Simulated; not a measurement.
## SnH2 (model cell, started as CdI2 type): following an unstable mode

Which phase does SnH2 (model cell, started as CdI2 type) fall into along its unstable mode, and how much energy does it gain?

Program: an electronic-structure code. Level of theory: DFT PBEsol, scalar-relativistic, plane waves, PAW. Results are calculated unless marked as measured.

The structure was built from a prototype and need not be the compound's stable phase.

## 1. Starting point

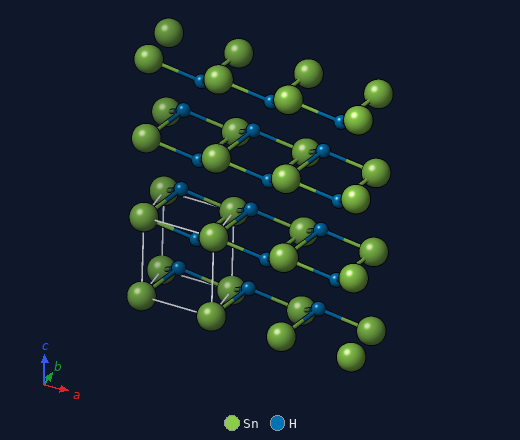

Start, viewed slightly off an axis; tin green, hydrogen blue. 3×1×3 cells are drawn. Bonds to atoms that aren't drawn are left out. Some periodic images of atoms are drawn too.

## 2. The dispersion

The cell comes from relaxations at this level that are not shown. Stability and thermal properties need the whole zone. Linear response on a 3×3×4 q mesh gives force constants as far as a supercell of that size would.

Input file input.yaml:

```yaml
crystal:
  lattice:
    - [3.5965558943, 0.0, 0.0]
    - [-1.7982779471, 3.1147087706, 0.0]
    - [0.0, 0.0, 3.1406510309]
  atoms:
    - { symbol: Sn, position: [0.0, 0.0, 0.0] }
    - { symbol: H, position: [0.3333333333, 0.6666666667, 0.219013677] }
    - { symbol: H, position: [0.6666666667, 0.3333333333, 0.780986323] }
kpoints:
  mp_grid: { grid: [15, 15, 16] }
hamiltonian:
  xc: pbesol
scf:
  occupations: { method: methfessel_paxton, width: 0.2 }
output:
  eigenvalues: true
phonons:
  method: dfpt
  qmesh: [3, 3, 4]
  temperatures: { t_max: 1000, t_step: 50 }
  qpath:
    path:
      - [[0.0, 0.0, 0.0], [0.5, 0.0, 0.0], [0.33333333, 0.33333333, 0.0], [0.0, 0.0, 0.0], [0.0, 0.0, 0.5], [0.5, 0.0, 0.5], [0.33333333, 0.33333333, 0.5], [0.0, 0.0, 0.5]]
      - [[0.5, 0.0, 0.5], [0.5, 0.0, 0.0]]
      - [[0.33333333, 0.33333333, 0.5], [0.33333333, 0.33333333, 0.0]]
    npoints: 10
```

Started as:

```
> dft run input.yaml --threads 4 --pin off --max-ram 7168MiB --backend cpu --events-out ev --progress --plain --runs-dir out
```

Numbers of over 12 decimals in the logs are rounded to 6 here.

Output:

```text
Warning: phonons: the dynamical matrix that this run interpolates holds no multipole term above the dipole-dipole one, and a site of this crystal is no centre of inversion, so its interpolated transverse optical and acoustic branches and sound speeds can stay off near Gamma, and the density of states and the thermodynamics with them. What a run solves at a wave vector of phonons.qpoints, Gamma apart, where the deck admits one, is free of this, and under fd what a larger phonons.supercell samples
Engine: dft, aarch64-unknown-linux-gnu
Pseudopotentials: kind: paw
Pseudopotential: Sn, paw, valence charge 14, recommended cutoff 420 eV (normal), Sn.paw
Pseudopotential: H, paw, valence charge 1, recommended cutoff 420 eV (normal), H.paw
Functional definition: PBEsol
  exchange = pbesol_x
  correlation = pbesol_c
Crystal: 3 atoms, lattice volume = 35.182 Å³
Basis set: ecut = 420 eV, 659 PW (Γ), exchange–correlation on 50×50×48 points (8 copies of the dense FFT grid, shifted against one another)
Bands: 12, of which v1, the nominal top of the filled ones, is band 8 counted from 1 (7 counted from 0)
Symmetry: 12 space group operations
k-points: 376 of 3600
Non-local potential: Sn, projectors of the file, l = 0: 2, l = 1: 2, l = 2: 2, l = 3: 2
Non-local potential: H, projectors of the file, l = 0: 2, l = 1: 1
PAW form: soft (Blöchl's): semilocal exchange-correlation on the pseudo side does not see the compensation charge
PAW frozen core: Sn, regenerated for the run's functional, and the local potential with it (the file was generated under x = pbe(κ = 0.804, μ = 0.219515), c = pbe(β = 0.066725))
PAW one-centre angular grid: Sn, 590 points (default); XC on 64 Gauss nodes
PAW one-centre angular grid: H, 110 points (default); XC on 64 Gauss nodes
Initial density: superposition of atomic densities (neutral atoms: chi_scale 0, normalization atom), corrected by the library's trained network
Initial wavefunctions: pseudopotential atomic-orbital guess
Functional: x = pbesol(κ = 0.804, μ = 0.123457), c = pbesol(β = 0.046)
SCF iter   1: F=—  HF=-5979.805767 eV  |F-HF|=—  |Δ(HF+E_count)|=         —  Δρ=7.45e-3  dr2=1.64e-2  ethr=1.77e-3  ⟨swp⟩=4.9  Hψ=23819  notcnv=0
preconditioner: auto → none  [metal: Δε(μ)=0.041 eV  Ē_g=20.446 eV  σ=0.200 eV  W_gap=0.17  n_scr=8 (ndim 8)  ℏωp=25.0 eV  f_vac=0.000  D(μ)=0.42/eV (n_scr^D=0)  sad-step TF]
SCF iter   2: F=—  HF=-5979.800512 eV  |F-HF|=—  |Δ(HF+E_count)|=   5.26e-3  S|Δr|=    0.00e0  Δρ=3.87e-3  dr2=5.03e-3  ethr=1.02e-4  ⟨swp⟩=1.2  Hψ=7676  notcnv=0
SCF iter   3: F=—  HF=-5979.798637 eV  |F-HF|=—  |Δ(HF+E_count)|=   1.88e-3  S|Δr|=    0.00e0  Δρ=4.90e-4  dr2=3.95e-5  ethr=3.15e-5  ⟨swp⟩=2.8  Hψ=7159  notcnv=0
SCF iter   4: F=—  HF=-5979.798636 eV  |F-HF|=—  |Δ(HF+E_count)|=   1.10e-6  S|Δr|=    0.00e0  Δρ=2.72e-4  dr2=2.54e-5  ethr=2.47e-7  ⟨swp⟩=2.0  Hψ=7486  notcnv=0
SCF iter   5: F=—  HF=-5979.798620 eV  |F-HF|=—  |Δ(HF+E_count)|=   1.53e-5  S|Δr|=    0.00e0  Δρ=3.48e-5  dr2=3.61e-7  ethr=1.59e-7  ⟨swp⟩=2.0  Hψ=7378  notcnv=0
SCF iter   6: F=—  HF=-5979.798620 eV  |F-HF|=—  |Δ(HF+E_count)|=   2.19e-7  S|Δr|=    0.00e0  Δρ=1.09e-5  dr2=2.73e-8  ethr=2.25e-9  ⟨swp⟩=2.0  Hψ=7456  notcnv=0
SCF iter   7: F=—  HF=-5979.798620 eV  |F-HF|=—  |Δ(HF+E_count)|=   1.61e-8  S|Δr|=    0.00e0  Δρ=2.12e-6  dr2=1.09e-9  ethr=1.70e-10  ⟨swp⟩=2.1  Hψ=6881  notcnv=0
SCF iter   8: F=-5979.798620 eV  HF=-5979.798620 eV  |F-HF|=1.82e-12  |Δ(HF+E_count)|=  6.30e-10  S|Δr|=    0.00e0  Δρ=1.37e-7  dr2=2.77e-12  ethr=1.00e-12  ⟨swp⟩=5.2  Hψ=21824  notcnv=0
SCF 1 converged in 8 iterations: F = -5979.798620 eV  dr2 = 2.77e-12
  greatest PAW one-centre occupation: 0.992 electrons in one spin orbital (limit 2), on the Sn atom at site 0 (counted from 0), in its partial waves of l = 2
Initial density: read from a saved state, or passed on in memory by an earlier SCF of this step, an earlier step, the calling program or the single point that the run made first
iter 1 solved again at ethr=1.36e-7 eV; its pass at ethr=3.10e-3 eV (dr2=2.17e-5 eV) is discarded
SCF iter   1: F=—  HF=-5979.798620 eV  |F-HF|=—  |Δ(HF+E_count)|=         —  Δρ=4.33e-7  dr2=8.88e-11  ethr=1.36e-7  ⟨swp⟩=2.9  Hψ=35371  notcnv=0
eigensolver tolerance schedule: the retry pair's looser diagonalisation over-reported the residual by 244275.05 of it (diagonalisation noise at an unbounded share of the residual, at the tolerance the schedule requests for it); recorded, not acted on — ethr = c·dr2/N_el stays at c = 1.0e-1
preconditioner: auto → none  [metal: Δε(μ)=0.039 eV  Ē_g=20.468 eV  σ=0.200 eV  W_gap=0.16  n_scr=8 (ndim 8)  ℏωp=25.0 eV  f_vac=0.000  D(μ)=0.42/eV (n_scr^D=0)]
SCF iter   2: F=—  HF=-5979.798620 eV  |F-HF|=—  |Δ(HF+E_count)|=   2.50e-8  S|Δr|=    0.00e0  Δρ=4.25e-7  dr2=7.58e-11  ethr=1.00e-12  ⟨swp⟩=3.5  Hψ=10696  notcnv=0
SCF iter   3: F=—  HF=-5979.798620 eV  |F-HF|=—  |Δ(HF+E_count)|=  2.73e-11  S|Δr|=    0.00e0  Δρ=2.23e-7  dr2=2.00e-11  ethr=1.00e-12  ⟨swp⟩=1.0  Hψ=4512  notcnv=0
SCF iter   4: F=-5979.798620 eV  HF=-5979.798620 eV  |F-HF|=9.09e-13  |Δ(HF+E_count)|=  1.18e-11  S|Δr|=    0.00e0  Δρ=5.36e-8  dr2=1.06e-12  ethr=1.00e-12  ⟨swp⟩=3.1  Hψ=13729  notcnv=0
SCF 2 converged in 4 iterations: F = -5979.798620 eV  dr2 = 1.06e-12
phonons: the bands overlap, so this run is a metal and interpolates without the dipole-dipole term. If the crystal is really an insulator or semiconductor, its LO-TO splitting is missing
NSCF: frozen V_eff on 376 k-points
WARN: eigensolver did not converge in 5 slots of this pass, the one above among them; of largest residual over every band (k=8): 1 band(s) unlocked (lowest unlocked band 11, counted from 0; max residual 3.19e-4 eV among the unlocked bands, 3.19e-4 eV over every band); of lowest unlocked band (k=7): band 11
NSCF: frozen V_eff on 968 k-points
DFPT response loops at q = (0, 0, 0) (fractional): preconditioner auto → Kerker (q_TF=auto, 2.393 Å⁻¹) (partly filled bands, converged f_vac=0.000); β = 1.00, the filter's whole step (`scf.mixing.beta` (0.50) is not read by the response loops under this deck's `scf.mixing.preconditioner`; to damp them name `kerker` or `kerker_dos`, under which they read `scf.mixing.beta`, and type it under 1.00, their step now; both keys bind the ground state too); Broyden in place of MSR1
NSCF: frozen V_eff on 3840 k-points
DFPT response loops at q = (0, 0, 0.25) (fractional): mixed as the last ones told, above
NSCF: frozen V_eff on 1936 k-points
DFPT response loops at q = (0, 0, -0.5) (fractional): mixed as the last ones told, above
NSCF: frozen V_eff on 3840 k-points
DFPT response loops at q = (0, 0.333333, 0) (fractional): mixed as the last ones told, above
NSCF: frozen V_eff on 3840 k-points
DFPT response loops at q = (0, 0.333333, 0.25) (fractional): mixed as the last ones told, above
NSCF: frozen V_eff on 3840 k-points
DFPT response loops at q = (0, 0.333333, -0.5) (fractional): mixed as the last ones told, above
NSCF: frozen V_eff on 3840 k-points
DFPT response loops at q = (0, 0.333333, -0.25) (fractional): mixed as the last ones told, above
NSCF: frozen V_eff on 3630 k-points
DFPT response loops at q = (0.333333, 0.333333, 0) (fractional): mixed as the last ones told, above
NSCF: frozen V_eff on 7200 k-points
DFPT response loops at q = (0.333333, 0.333333, 0.25) (fractional): mixed as the last ones told, above
NSCF: frozen V_eff on 3630 k-points
DFPT response loops at q = (0.333333, 0.333333, -0.5) (fractional): mixed as the last ones told, above
SCF converged after 8 iterations
Stability not checked: this state was not tested for a lower state beside it, because cold or Methfessel-Paxton smearing, or corrected tetrahedra, fill the levels in a way that the test cannot read (fill_not_monotonic; see scf.lower_state_search)
Free energy (F): -5979.798620 eV
Harris-Foulkes:  -5979.798620 eV  (|F-HF|=1.82e-12)
Internal energy: -5979.798292 eV  (E = F + TS)
E sigma→0 (E₀):  -5979.798538 eV
Entropy (-TS):   -0.000328 eV (-0.109 meV/atom)
Fermi energy:    8.289051 eV
Step filling:    the computed levels leave a gap of 0.0032 eV = 0.0 smearing widths at the electron count; against every level under it full and every level over it empty, smearing changes F+E_penalty+E_count by -0.329 meV and its σ→0 estimate by -0.247 meV
--- Per-component energies (eV) ---
  E_band       = -109.298356
  E_kinetic    = 212.322686
  E_local      = -957.600475  (includes V_loc(G=0)·N_el)
  E_nonlocal   = -28.051176
  E_hartree    = 568.912310
  E_xc         = -396.830852
  E_vxc        = -119.731394  (∫ρ·V_xc dr)
  E_paw        = -4064.961151  (= ΣΔE_a)
  E_vpaw       = -354.060426  (= ΣTr[D̂ρ^β])
  E_aug_tail   = -0.002145  (compensation charges beyond the density's cutoff)
  E_ewald      = -1313.872329
  E_core_change = 0.284840  (= ΣΔE_core)
  E_smearing   = -0.000328  (= −TS)
  E_closure    = -0.000000  (closes the sum)
  Σ components = -5979.798620   (vs F -5979.798620, Δ=0.00e0)
--- Band table (eV; the first three rows and the last of 376) ---
  k-point 0: bands = [... 4 lower, -12.9443, -3.2824, 7.5550, 11.8186, 12.2061, 12.2061, 14.6591, 16.1721]
  k-point 1: bands = [... 4 lower, -12.9477, -3.2266, 7.4214, 11.8319, 12.2678, 12.2678, 13.8579, 16.5515]
  k-point 2: bands = [... 4 lower, -12.9572, -3.0595, 7.0040, 11.8402, 12.4498, 12.4498, 12.9677, 16.6984]
  k-point 375: bands = [... 4 lower, -12.8666, 4.1874, 4.1874, 4.2354, 6.7005, 10.1335, 10.1335, 19.9103]
--- Phonons (Γ-DFPT): 4 representative perturbations + reference (Σ response iterations 13) ---
  ASR residual: 2.372e-4 → 0.000e0 eV/Å²; symmetrization residual: 2.972e-7 eV/Å²
  ASR residual per site (eV/Å²): 2.37e-4 3.72e-5 3.72e-5
  Γ frequencies (cm⁻¹): -280.57 -280.57 0.00 0.00 0.00 454.36 780.91 815.16 815.16
--- Phonons (arbitrary-q DFPT): 10 irreducible q on the 3×3×4 mesh ---
  q = [0.0000, 0.0000, 0.0000] (star 1, of the zone-centre solve; hermiticity 3.95e-7, symmetrization 2.06e-10): -280.57 -280.57 -0.00 0.00 0.00 454.36 780.91 815.16 815.16
  q = [0.0000, 0.0000, 0.2500] (star 2, 4 solved perturbations in 5312 linear systems a pass and spin channel, the states on 1920 of 3600 k-point pairs; hermiticity 1.37e-7, symmetrization 4.61e-9): -106.88 -106.88 76.03 117.49 117.49 564.43 775.29 780.35 780.35
  q = [0.0000, 0.0000, -0.5000] (star 1, 4 solved perturbations in 2688 linear systems a pass and spin channel, the states on 968 of 3600 k-point pairs; hermiticity 1.18e-7, symmetrization 2.53e-9): -61.20 -61.20 120.85 314.28 314.28 681.02 762.14 796.85 796.85
  q = [0.0000, 0.3333, 0.0000] (star 6, 6 solved perturbations on 1920 of 3600 k-point pairs; hermiticity 6.54e-8, symmetrization 2.65e-10): 23.69 25.71 128.12 435.23 458.24 504.01 650.81 790.73 801.76
  q = [0.0000, 0.3333, 0.2500] (star 6, 6 solved perturbations on 1920 of 3600 k-point pairs; hermiticity 7.70e-8, symmetrization 1.93e-10): -23.61 69.30 112.14 337.37 504.04 555.26 676.95 779.81 791.00
  q = [0.0000, 0.3333, -0.5000] (star 6, 6 solved perturbations on 1920 of 3600 k-point pairs; hermiticity 7.99e-8, symmetrization 1.06e-10): -36.41 92.76 123.41 450.60 490.80 547.16 712.08 744.49 802.26
  q = [0.0000, 0.3333, -0.2500] (star 6, 6 solved perturbations on 1920 of 3600 k-point pairs; hermiticity 7.92e-8, symmetrization 1.83e-10): -20.65 57.44 125.67 317.64 518.31 550.69 694.08 754.71 783.26
  q = [0.3333, 0.3333, 0.0000] (star 2, 4 solved perturbations in 4892 linear systems a pass and spin channel, the states on 1815 of 3600 k-point pairs; hermiticity 5.64e-8, symmetrization 3.35e-9): -580.59 14.09 110.41 110.41 481.46 481.46 693.86 719.45 719.45
  q = [0.3333, 0.3333, 0.2500] (star 4, 4 solved perturbations in 9664 linear systems a pass and spin channel, the states on 3600 of 3600 k-point pairs; hermiticity 5.55e-8, symmetrization 2.97e-8): -215.11 97.94 97.94 102.29 414.59 414.59 670.60 741.12 741.12
  q = [0.3333, 0.3333, -0.5000] (star 2, 4 solved perturbations in 4892 linear systems a pass and spin channel, the states on 1815 of 3600 k-point pairs; hermiticity 7.62e-8, symmetrization 6.64e-9): -53.95 74.43 74.43 311.53 339.11 339.11 667.46 753.64 753.64
  sum rule: each row above includes the acoustic sum rule's correction from the zone centre's row sums; it moved no ω² by more than (3.17 cm⁻¹)²
  mesh force constants: q→R imaginary residual 0.00e0; ASR residual 2.372e-4 → 0.000e0 eV/Å²; symmetrization residual 2.220e-15 eV/Å²
  interpolated dispersion: 93 rows × 9 modes
  density of states and harmonic sums: on the 21×21×20 q-mesh, interpolated from the force constants of a 3×3×4 supercell (no non-analytic term)
  largest difference from the sums on the solved wave vectors: F 4.25e-2 eV, S 5.44e-5 and C_V 1.44e-5 eV/K
  zero-point energy: 0.226461 eV/cell   skipped modes (ω ≤ 0): 801, of them read as no rigid motion or as one in doubt: 798 (8.866e-1 modes/cell left out, lowest -580.59 cm⁻¹)   left out of the sums: 9.86e-2 of the cell's modes: C_V's classical limit lies that fraction below 3 k_B per atom; for a crystal, a wire or a layer, F and S can be off by more, and a phonons.interpolated_qmesh denser along its periods is the remedy for the sampling
```

Run time: 9.6 min. Hardware: 4 threads of Arm Neoverse V2, shared host; peak memory 3.6 GiB.

This step gave:

| Property | Result |
| --- | --- |
| volume per atom | 11.73 Å³ |
| gap on the k-mesh | 0 eV |
| sum-rule residual before enforcement | 2.37e-4 eV/Å² |
| lowest frequency on the path | -580.6 cm⁻¹ |
| point group | -3m |
| highest frequency on the path or at a solved wavevector | 856.4 cm⁻¹ |
| highest optical mode at the zone centre (no LO-TO term) | 815.2 cm⁻¹ |
| lowest optical zone-centre mode | -280.6 cm⁻¹ |
| lowest mode on the q mesh (acoustic modes at Γ apart) | -580.6 cm⁻¹ |

Frequencies (cm⁻¹) solved at each irreducible wavevector; negative means imaginary. Frequencies by wavevector, by row:

```
q in reciprocal lattice units  star  mode 1  mode 2  mode 3  mode 4  mode 5  mode 6  mode 7  mode 8  mode 9
                        0 0 0     1  -280.6  -280.6       0       0       0   454.4   780.9   815.2   815.2
                     0 0 0.25     2  -106.9  -106.9      76   117.5   117.5   564.4   775.3   780.4   780.4
                     0 0 -0.5     1   -61.2   -61.2   120.8   314.3   314.3     681   762.1   796.9   796.9
                   0 0.3333 0     6    23.7    25.7   128.1   435.2   458.2     504   650.8   790.7   801.8
                0 0.3333 0.25     6   -23.6    69.3   112.1   337.4     504   555.3     677   779.8     791
                0 0.3333 -0.5     6   -36.4    92.8   123.4   450.6   490.8   547.2   712.1   744.5   802.3
               0 0.3333 -0.25     6   -20.6    57.4   125.7   317.6   518.3   550.7   694.1   754.7   783.3
              0.3333 0.3333 0     2  -580.6    14.1   110.4   110.4   481.5   481.5   693.9   719.5   719.5
           0.3333 0.3333 0.25     4  -215.1    97.9    97.9   102.3   414.6   414.6   670.6   741.1   741.1
           0.3333 0.3333 -0.5     2     -54    74.4    74.4   311.5   339.1   339.1   667.5   753.6   753.6
```

Interpolated from a 3×3×4 q mesh. The phonon branches at the labelled points (cm⁻¹):

| point | branch 1 | branch 2 | branch 3 | branch 4 | branch 5 | branch 6 | branch 7 | branch 8 | branch 9 |
| --- | --- | --- | --- | --- | --- | --- | --- | --- | --- |
| Γ | -281 | -281 | 0 | 0 | 0 | 454 | 781 | 815 | 815 |
| M | 17 | 33 | 82 | 319 | 463 | 600 | 675 | 730 | 744 |
| K | -581 | 14 | 110 | 110 | 482 | 482 | 694 | 720 | 720 |
| Γ | -281 | -281 | 0 | 0 | 0 | 454 | 781 | 815 | 815 |
| A | -61 | -61 | 121 | 314 | 314 | 681 | 762 | 797 | 797 |
| L | -82 | -27 | 136 | 321 | 463 | 607 | 669 | 724 | 794 |
| H | -54 | 74 | 74 | 312 | 339 | 339 | 668 | 754 | 754 |
| A | -61 | -61 | 121 | 314 | 314 | 681 | 762 | 797 | 797 |
| jump to L | -82 | -27 | 136 | 321 | 463 | 607 | 669 | 724 | 794 |
| M | 17 | 33 | 82 | 319 | 463 | 600 | 675 | 730 | 744 |
| jump to H | -54 | 74 | 74 | 312 | 339 | 339 | 668 | 754 | 754 |
| K | -581 | 14 | 110 | 110 | 482 | 482 | 694 | 720 | 720 |

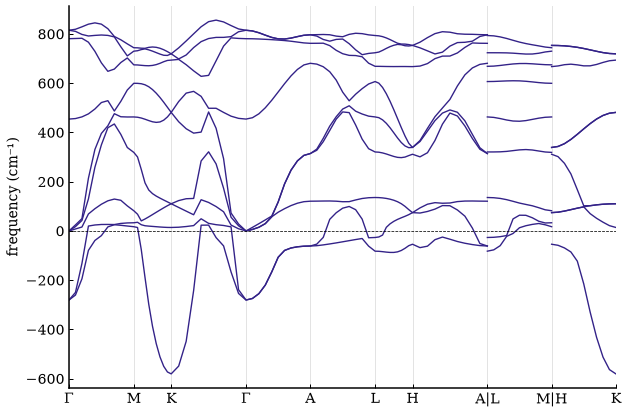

Phonon branches along the path.

Symmetry leaves 10 wavevectors to solve. The lowest mode among them, the acoustic zeros apart, lies at q = (0.333, 0.333, 0) and is imaginary, 580.6i cm⁻¹, so the energy falls along it.

## 3. The mode frozen in, largest atomic shift 0 Å

The mode followed lies at Γ with frequency 280.6i cm⁻¹ and is 2-fold degenerate, one of the unstable modes though not the softest. At small amplitude the distorted cell has space group no. 5 by a symmetry search on the positions. The undistorted cell that holds it gives the zero of energy on the same k mesh.

input.yaml, the sections that differ from step 2:

```yaml
output:
  forces: true
  stress: true
  eigenvalues: true
# crystal, kpoints, hamiltonian, scf: as in step 2
# phonons: removed
```

Output:

```text
[...]
Crystal: 3 atoms, lattice volume = 35.182 Å³
Basis set: ecut = 420 eV, 659 PW (Γ), exchange–correlation on 50×50×48 points (8 copies of the dense FFT grid, shifted against one another)
Bands: 12, of which v1, the nominal top of the filled ones, is band 8 counted from 1 (7 counted from 0)
Symmetry: 12 space group operations
[...]
k-points: 376 of 3600
[...]
--- Band table (eV; the first three rows and the last of 376) ---
  k-point 0: bands = [... 4 lower, -12.9447, -3.2824, 7.5550, 11.8185, 12.2061, 12.2061, 14.6591, 16.1721]
  k-point 1: bands = [... 4 lower, -12.9481, -3.2266, 7.4214, 11.8318, 12.2678, 12.2678, 13.8579, 16.5515]
  k-point 2: bands = [... 4 lower, -12.9576, -3.0596, 7.0040, 11.8402, 12.4497, 12.4497, 12.9677, 16.6984]
  k-point 375: bands = [... 4 lower, -12.8670, 4.1874, 4.1874, 4.2353, 6.7005, 10.1335, 10.1335, 19.9103]
[key lines of the parts left out:]
SCF converged after 6 iterations
Free energy (F): -5979.798620 eV
Fermi energy:    8.289023 eV
P = ⅓ Tr σ = -0.0026 GPa (-0.026 kbar)
```

Run time: 1.9 s. Hardware: 4 threads; peak memory 0.44 GiB; 6.6 s of CPU time.

Numbers from this step:

```yaml
pressure: -0.002569 GPa
energy_from_the_undistorted_cell: 0 meV/atom
```

The run ends at a pressure of 0.00 GPa.

## 4. The mode frozen in, largest atomic shift 0.22 Å

The atoms are moved along the unstable eigenvector, the largest shift by 0.22 Å, with the cell fixed.

input.yaml, the sections that differ from step 3:

```yaml
crystal:
  lattice:
    - [3.5965558943, 0.0, 0.0]
    - [-1.7982779471, 3.1147087706, 0.0]
    - [0.0, 0.0, 3.1406510309]
  atoms:
    - { symbol: Sn, position: [0.0010388171, 0.0010388171, 0.0] }
    - { symbol: H, position: [0.2721637015, 0.6054970348, 0.219013677] }
    - { symbol: H, position: [0.6054970348, 0.2721637015, 0.780986323] }
# kpoints, hamiltonian, scf, output: as in step 3
```

Output:

```text
[...]
Crystal: 3 atoms, lattice volume = 35.182 Å³
Basis set: ecut = 420 eV, 659 PW (Γ), exchange–correlation on 50×50×48 points (8 copies of the dense FFT grid, shifted against one another)
Bands: 12, of which v1, the nominal top of the filled ones, is band 8 counted from 1 (7 counted from 0)
Symmetry: 2 space group operations
[...]
k-points: 968 of 3600 (time reversal used)
[...]
--- Band table (eV; the first three rows and the last of 968) ---
  k-point 0: bands = [... 4 lower, -12.9248, -3.3228, 7.4799, 11.3186, 12.1738, 12.7913, 14.6701, 16.1747]
  k-point 1: bands = [... 4 lower, -12.9282, -3.2670, 7.3474, 11.3543, 12.2327, 12.8219, 13.8796, 16.6101]
  k-point 2: bands = [... 4 lower, -12.9378, -3.1001, 6.9340, 11.4472, 12.3914, 12.7407, 13.1869, 16.7571]
  k-point 967: bands = [... 4 lower, -12.9360, 0.0553, 1.4558, 7.3788, 10.1160, 14.0693, 17.0773, 18.6650]
[key lines of the parts left out:]
SCF converged after 6 iterations
Free energy (F): -5979.803841 eV
Fermi energy:    8.323085 eV
P = ⅓ Tr σ = 1.2999 GPa (12.999 kbar)
```

The job ended after 7.6 s (4 threads; peak memory 0.78 GiB).

Numbers from this step:

```yaml
pressure: 1.300 GPa
energy_from_the_undistorted_cell: -1.762 meV/atom
```

The energy, extrapolated to zero smearing, is -1.76 meV/atom against the undistorted cell.

The run ends at a pressure of 1.30 GPa, with forces up to 0.084 eV/Å.

(Part 1 of 3 ends here.)

[Logs are printed without paths, hosts, clocks, repeated set-up lines and the standing remarks that a program may print on its own settings, such as how far it seeks lower states.]

[Hosts, paths, dates, database ids (printed as entryN), source tags and the programs' standing remarks are cut or masked in the printed files.]
